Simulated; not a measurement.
# H-BN-H chair monolayer in a perpendicular field

Wanted: the out-of-plane response of the H-BN-H chair monolayer. A positive field points along +c.

Calculated with an electronic-structure code; plane-wave DFT, PBE-D3(BJ), built-in PAW (set soft_1); PAW set soft_1.

**1. The structure**

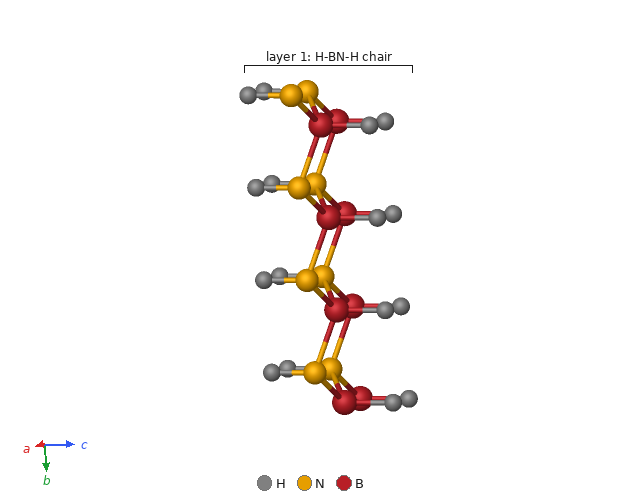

Start, viewed from the side, with the c axis across the page; hydrogen grey, nitrogen orange, boron red. 2×4×1 cells are drawn.

The cell holds 4 atoms: 2 H, 1 N and 1 B. Its edges and angles: a = 2.557 Å, b = 2.557 Å, c = 36.387 Å, α = 90.0°, β = 90.0°, γ = 120.0°. Vacuum lies along c.

As a file:

```cif
data_structure
_symmetry_space_group_name_H-M 'P 1'
_symmetry_Int_Tables_number 1
_cell_length_a 2.5575
_cell_length_b 2.5575
_cell_length_c 36.3867
_cell_angle_alpha 90.000
_cell_angle_beta 90.000
_cell_angle_gamma 120.000
_cell_volume 206.11
loop_
_atom_site_label
_atom_site_type_symbol
_atom_site_fract_x
_atom_site_fract_y
_atom_site_fract_z
_atom_site_occupancy
H1 H 0.66667 0.33333 0.46308 1
N2 N 0.66667 0.33333 0.49111 1
B3 B 0.33333 0.66667 0.50531 1
H4 H 0.33333 0.66667 0.53692 1
```

**2. Relaxing the slab**

The starting cell is a guess, so the in-plane lattice and the atoms are relaxed first, with the slab cut off from its images along the normal.

Contents of input.yaml:

```yaml
crystal:
  lattice:
    - [2.5575, 0.0, 0.0]
    - [-1.27875, 2.2148599702, 0.0]
    - [0.0, 0.0, 36.3866666671]
  atoms:
    - { symbol: H, position: [0.6666666667, 0.3333333333, 0.4630817149] }
    - { symbol: "N", position: [0.6666666667, 0.3333333333, 0.4911139612] }
    - { symbol: B, position: [0.3333333333, 0.6666666667, 0.5053133016] }
    - { symbol: H, position: [0.3333333333, 0.6666666667, 0.5369182851] }
  periodic: [true, true, false]
kpoints:
  mp_grid: { grid: [12, 12, 1] }
hamiltonian:
  xc: pbe
  dispersion: d3bj
  pseudopotentials: { kind: paw, paw: { folder: soft_1 } }
scf:
  occupations: { method: fermi_dirac, width: 0.05 }
  convergence: { dr2_threshold: 1.0e-09 }
relax:
  f_tol: 0.004
  max_steps: 90
  cell: {}
output:
  write_potential: true
  write_density: true
  volumetric_format: npy
```

Launch:

```sh
$ dft run input.yaml --threads 2 --pin off --max-ram 3072MiB --backend cpu --events-out ev --progress --plain --runs-dir out
```

Numbers of over 12 decimals in the logs are rounded to 6 here.

Log:

```text
Warning: relax.cell: scf.convergence.dr2_threshold = 1e-9 eV is looser than the 2.48522053116e-10 eV advised for a relaxation that steers and ends on the stress (1e-10 eV for each atom of the cell: 4, times the square of relax.cell.stress_2d_tol = 0.05 N/m over 12.7 Å (the atoms' height at the walk's start and 5 Å past either face), 3.941e-2 GPa, over a crystal's default 0.05). What an SCF threshold leaves in a stress goes as its square root, and in the free energy as the threshold itself, and one threshold admits the most on a small cell: [figures from the program's tests cut] Set scf.convergence.dr2_threshold to 2.48522053116e-10 eV or tighter. [rest of the remark cut]
Engine: dft, aarch64-unknown-linux-gnu
Pseudopotentials: kind: paw
Pseudopotential: H, paw, valence charge 1, recommended cutoff 420 eV (normal), soft_1/H.paw
Pseudopotential: N, paw, valence charge 5, recommended cutoff 420 eV (normal), soft_1/N.paw
Pseudopotential: B, paw, valence charge 3, recommended cutoff 420 eV (normal), soft_1/B.paw
Functional definition: PBE
  parameter kappa = 0.804
  parameter beta = 0.066725
  exchange = pbe_x(kappa = kappa, mu = beta*pi^2/3)
  correlation = pbe_c(beta = beta)
Crystal: 4 atoms, lattice volume = 206.112 Å³
Basis set: ecut = 420 eV, 4111 PW (Γ), exchange–correlation on 36×36×500 points (8 copies of the dense FFT grid, shifted against one another)
Bands: 9, of which v1, the nominal top of the filled ones, is band 5 counted from 1 (4 counted from 0)
Symmetry: 6 space group operations
Space group: P3m1 (ITA 156), of the structure as read, at distance tolerance 5.9e-5 Å
k-points: 19 of 144 (time reversal used)
Non-local potential: H, projectors of the file, l = 0: 2, l = 1: 1
Non-local potential: N, projectors of the file, l = 0: 2, l = 1: 2, l = 2: 1
Non-local potential: B, projectors of the file, l = 0: 2, l = 1: 2, l = 2: 1
PAW form: soft (Blöchl's): semilocal exchange-correlation on the pseudo side does not see the compensation charge
PAW one-centre angular grid: H, 110 points (default); XC on 64 Gauss nodes
PAW one-centre angular grid: N, 110 points (default); XC on 64 Gauss nodes
PAW one-centre angular grid: B, 110 points (default); XC on 64 Gauss nodes
Initial density: superposition of atomic densities (neutral atoms: chi_scale 0, normalization atom)
Initial wavefunctions: pseudopotential atomic-orbital guess
Functional: x = pbe(κ = 0.804, μ = 0.219515), c = pbe(β = 0.066725)
SCF iter   1: F=—  HF=-576.321360 eV  |F-HF|=—  |Δ(HF+E_count)|=         —  Δρ=5.26e-2  dr2=6.87e0  ethr=3.10e-3  ⟨swp⟩=12.1  Hψ=2125  notcnv=0
preconditioner: auto → Resta (q_TF=auto, 1.648 Å⁻¹)  ε∞=1.2  [insulator: Δε(μ)=8.917 eV  Ē_g=18.045 eV  σ=0.050 eV  W_gap=1.00  n_scr=18 (ndim 8)  ℏωp=8.2 eV  f_vac=0.823  D(μ)=0.00/eV (n_scr^D=0)  ε∞_Penn≈1.2  vacuum switching on, ρ_ref=2.4e-2 e/Å³]
SCF iter   2: F=—  HF=-574.259105 eV  |F-HF|=—  |Δ(HF+E_count)|=    2.06e0  Δρ=2.49e-2  dr2=1.05e0  ethr=3.10e-3  ⟨swp⟩=6.6  Hψ=794  notcnv=0
SCF iter   3: F=—  HF=-574.045476 eV  |F-HF|=—  |Δ(HF+E_count)|=   2.14e-1  Δρ=1.04e-2  dr2=2.40e-1  ethr=3.10e-3  ⟨swp⟩=3.6  Hψ=542  notcnv=0
SCF iter   4: F=—  HF=-574.003774 eV  |F-HF|=—  |Δ(HF+E_count)|=   4.17e-2  Δρ=5.25e-3  dr2=6.12e-2  ethr=2.40e-3  ⟨swp⟩=4.6  Hψ=476  notcnv=0
SCF iter   5: F=—  HF=-573.987308 eV  |F-HF|=—  |Δ(HF+E_count)|=   1.65e-2  Δρ=1.19e-3  dr2=3.48e-3  ethr=6.12e-4  ⟨swp⟩=3.5  Hψ=477  notcnv=0
SCF iter   6: F=—  HF=-573.987047 eV  |F-HF|=—  |Δ(HF+E_count)|=   2.61e-4  Δρ=2.64e-4  dr2=8.03e-5  ethr=3.48e-5  ⟨swp⟩=3.4  Hψ=365  notcnv=0  defer=1
SCF iter   7: F=—  HF=-573.987072 eV  |F-HF|=—  |Δ(HF+E_count)|=   2.46e-5  Δρ=4.67e-5  dr2=3.29e-6  ethr=8.03e-7  ⟨swp⟩=2.8  Hψ=318  notcnv=0  defer=1
SCF iter   8: F=—  HF=-573.987073 eV  |F-HF|=—  |Δ(HF+E_count)|=   1.19e-6  Δρ=5.89e-6  dr2=6.19e-8  ethr=3.29e-8  ⟨swp⟩=2.6  Hψ=306  notcnv=0
SCF iter   9: F=—  HF=-573.987044 eV  |F-HF|=—  |Δ(HF+E_count)|=   2.86e-5  Δρ=1.34e-6  dr2=6.47e-9  ethr=6.19e-10  ⟨swp⟩=2.8  Hψ=316  notcnv=0
SCF iter  10: F=-573.987044 eV  HF=-573.987044 eV  |F-HF|=7.74e-11  |Δ(HF+E_count)|=  2.40e-10  Δρ=2.26e-7  dr2=2.26e-10  ethr=1.00e-11  ⟨swp⟩=9.6  Hψ=999  notcnv=0
SCF 1 converged in 10 iterations: F = -573.987044 eV  dr2 = 2.26e-10
  greatest PAW one-centre occupation: 0.797 electrons in one spin orbital (limit 2), on the N atom at site 1 (counted from 0), in its partial waves of l = 0
relax step   1: F+E_penalty+E_count = -573.98704421 eV  Δ(F+E_penalty+E_count) = +0.000e0 eV  max|allowed force component| = 1.225e0 eV/Å  Δτ_max = 0.0000 Å  P = +2.274 N/m  Ω = 206.112 Å³  fix = [c, alpha, beta]  reactions: c +0.000 N/m  (10 SCF iters, accepted)
Crystal: 4 atoms, lattice volume = 208.209 Å³
Basis set: ecut = 420 eV, 4147 PW (Γ), exchange–correlation on 36×36×500 points (8 copies of the dense FFT grid, shifted against one another)
Initial density: handed on by an earlier stage of this run
Initial wavefunctions: those handed on with the density
iter 1 solved again at ethr=1.28e-4 eV; its pass at ethr=3.10e-3 eV (dr2=1.28e-2 eV) is discarded
SCF iter   1: F=—  HF=-574.023763 eV  |F-HF|=—  |Δ(HF+E_count)|=         —  Δρ=2.49e-3  dr2=1.19e-2  ethr=1.28e-4  ⟨swp⟩=2.2  Hψ=1755  notcnv=0
preconditioner: auto → Resta (q_TF=auto, 1.645 Å⁻¹)  ε∞=1.4  [insulator: Δε(μ)=2.648 eV  Ē_g=13.629 eV  σ=0.050 eV  W_gap=1.00  n_scr=18 (ndim 8)  ℏωp=8.1 eV  f_vac=0.842  D(μ)=0.00/eV (n_scr^D=0)  ε∞_Penn≈1.4  vacuum switching on, ρ_ref=1.3e-2 e/Å³]
SCF iter   2: F=—  HF=-574.020720 eV  |F-HF|=—  |Δ(HF+E_count)|=   3.04e-3  Δρ=8.47e-4  dr2=1.55e-3  ethr=1.19e-4  ⟨swp⟩=2.6  Hψ=351  notcnv=0
SCF iter   3: F=—  HF=-574.020511 eV  |F-HF|=—  |Δ(HF+E_count)|=   2.09e-4  Δρ=4.31e-4  dr2=4.20e-4  ethr=1.55e-5  ⟨swp⟩=2.7  Hψ=292  notcnv=0
SCF iter   4: F=—  HF=-574.020452 eV  |F-HF|=—  |Δ(HF+E_count)|=   5.83e-5  Δρ=1.27e-4  dr2=2.22e-5  ethr=4.20e-6  ⟨swp⟩=2.8  Hψ=265  notcnv=0
SCF iter   5: F=—  HF=-574.020440 eV  |F-HF|=—  |Δ(HF+E_count)|=   1.25e-5  Δρ=3.66e-5  dr2=1.85e-6  ethr=2.22e-7  ⟨swp⟩=2.7  Hψ=291  notcnv=0
SCF iter   6: F=—  HF=-574.020442 eV  |F-HF|=—  |Δ(HF+E_count)|=   2.45e-6  Δρ=9.86e-6  dr2=1.46e-7  ethr=1.85e-8  ⟨swp⟩=2.8  Hψ=298  notcnv=0
SCF iter   7: F=—  HF=-574.020414 eV  |F-HF|=—  |Δ(HF+E_count)|=   2.87e-5  Δρ=1.26e-6  dr2=1.90e-9  ethr=1.46e-9  ⟨swp⟩=2.7  Hψ=291  notcnv=0
SCF iter   8: F=-574.020414 eV  HF=-574.020414 eV  |F-HF|=1.60e-10  |Δ(HF+E_count)|=   9.44e-9  Δρ=2.63e-7  dr2=1.03e-10  ethr=1.00e-11  ⟨swp⟩=9.9  Hψ=1039  notcnv=0
SCF 2 converged in 8 iterations: F = -574.020414 eV  dr2 = 1.03e-10
[...]
SCF iter   6: F=—  HF=-574.025119 eV  |F-HF|=—  |Δ(HF+E_count)|=   3.04e-5  Δρ=5.99e-6  dr2=4.51e-8  ethr=7.90e-9  ⟨swp⟩=2.5  Hψ=285  notcnv=0
SCF iter   7: F=-574.025119 eV  HF=-574.025119 eV  |F-HF|=2.96e-9  |Δ(HF+E_count)|=   6.18e-8  Δρ=8.29e-7  dr2=7.93e-10  ethr=1.00e-11  ⟨swp⟩=8.8  Hψ=1271  notcnv=0
SCF 3 converged in 7 iterations: F = -574.025119 eV  dr2 = 7.93e-10
  greatest PAW one-centre occupation: 0.795 electrons in one spin orbital (limit 2), on the N atom at site 1 (counted from 0), in its partial waves of l = 0
relax step   3: F+E_penalty+E_count = -574.02511889 eV  Δ(F+E_penalty+E_count) = -4.705e-3 eV  max|allowed force component| = 3.283e-2 eV/Å  Δτ_max = 0.0122 Å  P = +0.135 N/m  Ω = 209.931 Å³  energy of the carried Pulay correction = -1.307e-3 eV  fix = [c, alpha, beta]  reactions: c +0.000 N/m  (7 SCF iters, accepted)
[...]
relax step   4: F+E_penalty+E_count = -574.02509959 eV  Δ(F+E_penalty+E_count) = +1.930e-5 eV  max|allowed force component| = 3.473e-3 eV/Å  Δτ_max = 0.0013 Å  P = +0.011 N/m  Ω = 210.152 Å³  energy of the carried Pulay correction = -1.382e-3 eV  fix = [c, alpha, beta]  reactions: c +0.000 N/m  (6 SCF iters, accepted)
[...]
relax step   5: F+E_penalty+E_count = -574.02660512 eV  Δ(F+E_penalty+E_count) = -1.506e-3 eV  max|allowed force component| = 4.331e-3 eV/Å  Δτ_max = 0.0000 Å  P = +0.061 N/m  Ω = 210.152 Å³  fix = [c, alpha, beta]  reactions: c +0.000 N/m  stress off target by 6.09e-2 N/m on what of the cell is left free  SCF on the basis re-selected at this cell (its energy is not comparable with the rows above)  (7 SCF iters)
[...]
relax step   6: F+E_penalty+E_count = -574.02657194 eV  Δ(F+E_penalty+E_count) = +3.319e-5 eV  max|allowed force component| = 2.723e-3 eV/Å  Δτ_max = 0.0001 Å  P = +0.002 N/m  Ω = 210.268 Å³  energy of the carried Pulay correction = -3.942e-5 eV  fix = [c, alpha, beta]  reactions: c +0.000 N/m  (5 SCF iters, accepted)
iter 1 solved again at ethr=4.53e-7 eV; its pass at ethr=3.10e-3 eV (dr2=4.53e-5 eV) is discarded
SCF iter   1: F=—  HF=-574.026518 eV  |F-HF|=—  |Δ(HF+E_count)|=         —  Δρ=1.34e-5  dr2=9.15e-9  ethr=4.53e-7  ⟨swp⟩=4.3  Hψ=2414  notcnv=0
eigensolver tolerance schedule: the retry pair's looser diagonalisation over-reported the residual by 4950.00 of it (diagonalisation noise at 2.61 of the residual, at the tolerance the schedule requests for it); recorded, not acted on — ethr = c·dr2/N_el stays at c = 1.0e-1
preconditioner: auto → Resta (q_TF=auto, 1.642 Å⁻¹)  ε∞=1.4  [insulator: Δε(μ)=2.842 eV  Ē_g=13.667 eV  σ=0.050 eV  W_gap=1.00  n_scr=18 (ndim 8)  ℏωp=8.1 eV  f_vac=0.841  D(μ)=0.00/eV (n_scr^D=0)  ε∞_Penn≈1.4  vacuum switching on, ρ_ref=1.4e-2 e/Å³]
SCF iter   2: F=—  HF=-574.026553 eV  |F-HF|=—  |Δ(HF+E_count)|=   3.54e-5  Δρ=6.67e-6  dr2=2.45e-9  ethr=9.15e-11  ⟨swp⟩=4.2  Hψ=409  notcnv=0
iter 3 met the thresholds in force, and the SCF goes on: an eigenvalue changes by 46.13 meV, over its tolerance of 1.13 meV (output.eigenvalues, Limitations)
SCF iter   3: F=-574.026609 eV  HF=-574.026606 eV  |F-HF|=3.58e-6  |Δ(HF+E_count)|=   5.26e-5  Δρ=1.00e-6  dr2=9.67e-10  ethr=1.00e-11  ⟨swp⟩=17.9  Hψ=1740  notcnv=0
iter 4 met the thresholds in force, and the SCF goes on: an eigenvalue changes by 3.01 meV, over its tolerance of 1.02 meV (output.eigenvalues, Limitations)
SCF iter   4: F=-574.026609 eV  HF=-574.026609 eV  |F-HF|=9.01e-8  |Δ(HF+E_count)|=   3.49e-6  Δρ=1.26e-7  dr2=4.58e-11  ethr=9.67e-12  ⟨swp⟩=10.8  Hψ=1404  notcnv=0
Mixer restart at iter 4: flushing history
SCF iter   5: F=-574.026609 eV  HF=-574.026609 eV  |F-HF|=2.31e-10  |Δ(HF+E_count)|=   9.02e-8  Δρ=1.61e-7  dr2=2.63e-10  ethr=1.00e-12  ⟨swp⟩=7.2  Hψ=1204  notcnv=0
SCF 7 converged in 5 iterations: F = -574.026609 eV  dr2 = 2.63e-10
relax step   7: F+E_penalty+E_count = -574.02660924 eV  Δ(F+E_penalty+E_count) = -3.731e-5 eV  max|allowed force component| = 2.747e-3 eV/Å  Δτ_max = 0.0000 Å  P = +0.003 N/m  Ω = 210.268 Å³  fix = [c, alpha, beta]  reactions: c +0.000 N/m  stress off target by 3.13e-3 N/m on what of the cell is left free  SCF on the basis re-selected at this cell (its energy is not comparable with the rows above)  (5 SCF iters)
basis re-selected at this cell: Δ(F+E_penalty+E_count) = -3.731e-5 eV, ΔP = +0.001 N/m vs the last step (what re-selecting the basis moved, of the pressure what is left beyond the Pulay correction that the steps carried, after the strain that the cell walked since its last selection, with what the two solves' SCF thresholds leave and, on support functions, any second-order correction that the steps lacked; it is no m [...]
WARN: The output density's exchange-correlation potential varies sharply where the density is thin. Do not read a vacuum level from v_tot or v_xc, or from such a field of the output density. On a cell that repeats whose density bears no net charge and no dipole along the vacuum's axis use v_es (v_loc + v_h of the components); under efield.dipole_correction with no amplitude use v_es + v_field, which holds any externa [...]
SCF converged after 5 iterations
an eigenvalue changed by more than its tolerance at an iteration that met the thresholds in force, so the SCF went on 2 times, its first undamped step at iteration 4: the last check found none over its tolerance
Free energy (F): -574.026609 eV
Harris-Foulkes:  -574.026609 eV  (|F-HF|=2.31e-10)
Internal energy: -574.026609 eV  (E = F + TS)
E sigma→0 (E₀):  -574.026609 eV
Fermi energy:    -4.542328 eV
--- Per-component energies (eV) ---
  E_band       = -121.276245
  E_kinetic    = 209.214105
  E_local      = -13121.983710  (includes V_loc(G=0)·N_el)
  E_nonlocal   = 43.857693
  E_hartree    = 6454.946394
  E_xc         = -110.368432
  E_vxc        = -137.252086  (∫ρ·V_xc dr)
  E_paw        = -207.935299  (= ΣΔE_a)
  E_vpaw       = -25.004165  (= ΣTr[D̂ρ^β])
  E_aug_tail   = -0.001235  (compensation charges beyond the density's cutoff)
  E_ewald      = 6158.516805
  E_disp       = -0.272931  (pairwise vdW)
  E_smearing   = -0.000000  (= −TS)
  E_closure    = -0.000000  (closes the sum)
  Σ components = -574.026609   (vs F -574.026609, Δ=0.00e0)
--- Forces (eV/Å), atoms counted from 1 ---
  atom   1  H     -0.00000000    -0.00000000    -0.00026298
  atom   2  N     -0.00000000    -0.00000000    -0.00151467
  atom   3  B     -0.00000000    -0.00000000     0.00274242
  atom   4  H      0.00000000     0.00000000    -0.00098346
  max |Σ_I F_I| component: 1.87e-5 eV/Å
--- 2D stress c σ (N/m, compression-positive) ---
        0.003127       0.000000      -0.000000
        0.000000       0.003127      -0.000000
       -0.000000      -0.000000       0.000000
  P = ½ c Tr σ = 0.0031 N/m
--- Band table (eV; the first three rows and the last of 19) ---
  k-point 0: bands = ["-23.5162", "-14.2275", "-7.6745", "-5.9784", "-5.9784", "-3.1342 (-3.1342°)", "-2.0632", "-1.5065", "-0.6524"]
  k-point 1: bands = ["-23.3883", "-14.1059", "-7.5871", "-6.5941", "-6.1873", "-2.9634 (-2.9634°)", "-1.8577", "-1.3055", "-0.4537"]
  k-point 2: bands = ["-23.0144", "-13.7570", "-8.1409", "-7.2811", "-6.7042", "-2.4612 (-2.4612°)", "-1.2415", "-0.7036", "0.1410"]
  k-point 18: bands = ["-20.2974", "-12.4846", "-11.8890", "-11.0684", "-6.4107", "2.8902", "3.5068", "4.9930", "6.1716"]
  ° read free of the cell's end (the report's vacuum.weakly_bound_levels)
--- Relaxed structure (5 steps of the walk, 5 accepted, 2 SCFs on fresh bases) ---
  F+E_penalty+E_count = -574.02660924 eV   max|allowed force component| = 2.747e-3 eV/Å   (the final SCF, on the basis selected at the relaxed cell)
  cell:  # Å, volume = 210.2676 Å³
    - [2.583151, 0, 0]
    - [-1.291575, 2.237074, 0]
    - [0, 0, 36.3866666671]
  atoms:
    - { symbol: H, position: [0.666667, 0.333333, 0.462471] }
    - { symbol: N, position: [0.666667, 0.333333, 0.490900] }
    - { symbol: B, position: [0.333333, 0.666667, 0.505076] }
    - { symbol: H, position: [0.333333, 0.666667, 0.537980] }
```

It took 19 s on 2 threads of Arm Neoverse V1, shared host; peak memory 0.39 GiB; 37 s of CPU time.

Relaxation path:

```tsv
step	energy less that of the first step (eV)	largest force component (eV/Å)	volume (Å³)
1	0.0000	1.2248	206.11
2	-0.0334	0.3843	208.21
3	-0.0381	0.0328	209.93
4	-0.0381	0.0035	210.15
5*	-0.0396	0.0043	210.15
6	-0.0395	0.0027	210.27
7*	-0.0396	0.0027	210.27
```

Relaxation steps marked * repeat the geometry before them on a plane-wave basis chosen anew for their cell, so energy and pressure can jump there.

Forces are held to the 6 operations that the run works with; a distortion that breaks them can't arise in this run.

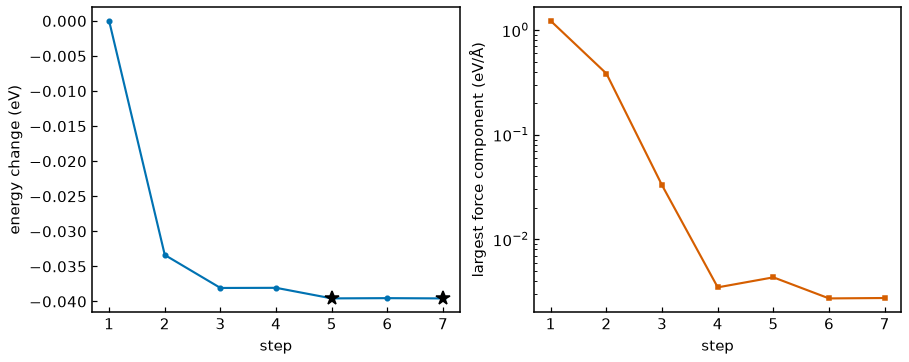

Energy and largest force along the relaxation. Stars mark steps on a basis chosen anew.

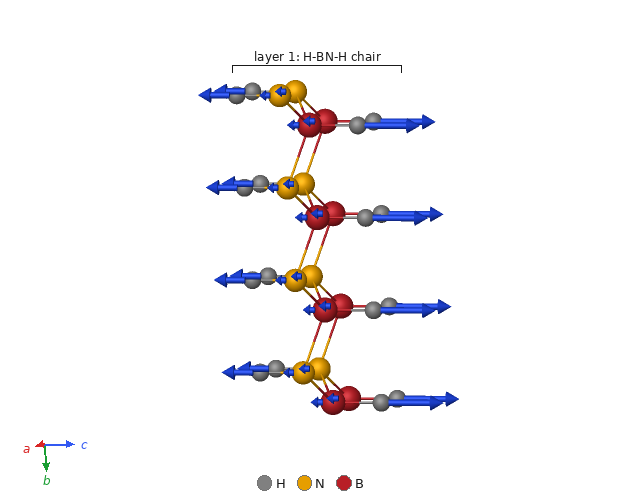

Displacements in the relaxation, exaggerated, measured against the changing cell; the longest in the cell stands for 0.04 Å. 2×4×1 cells are drawn.

```tsv
cell as run	before	after	change
a (Å)	2.557	2.583	+1.0 %
b (Å)	2.557	2.583	+1.0 %
```

The atoms that moved most (Å, along periodic axes as changes of fractional coordinates times the final cell, across vacuum about the mean position):

```tsv
atom	dx	dy	dz	length
H4	0.000	0.000	0.039	0.039
H1	0.000	0.000	-0.022	0.022
B3	0.000	0.000	-0.009	0.009
N2	0.000	0.000	-0.008	0.008
```

The relaxed structure:

```xyz
4
Lattice="2.5832 0.0000 0.0000 -1.2916 2.2371 0.0000 0.0000 0.0000 36.3867" Properties=species:S:1:pos:R:3
H     1.2916    0.7457   16.8278
N     1.2916    0.7457   17.8622
B     0.0000    1.4914   18.3780
H     0.0000    1.4914   19.5753
```

This step gave:

| Property | Result |
| --- | --- |
| gap on the k-mesh | 2.844 eV |

The lattice constant a goes from 2.557 to 2.583 Å.

(Continued in part 2 of 2.)

[Logs are printed without paths, hosts, clocks, repeated set-up lines and the standing remarks that a program may print on its own settings, such as how far it seeks lower states.]

[Hosts, paths, dates, database ids (printed as entryN), source tags and the programs' standing remarks are cut or masked in the printed files.]

[Maps of the electrostatic potential energy from the program leave out the sawtooth potential of an applied field or a dipole correction, so their vacuum need not be flat; planar profiles and work functions include it.]
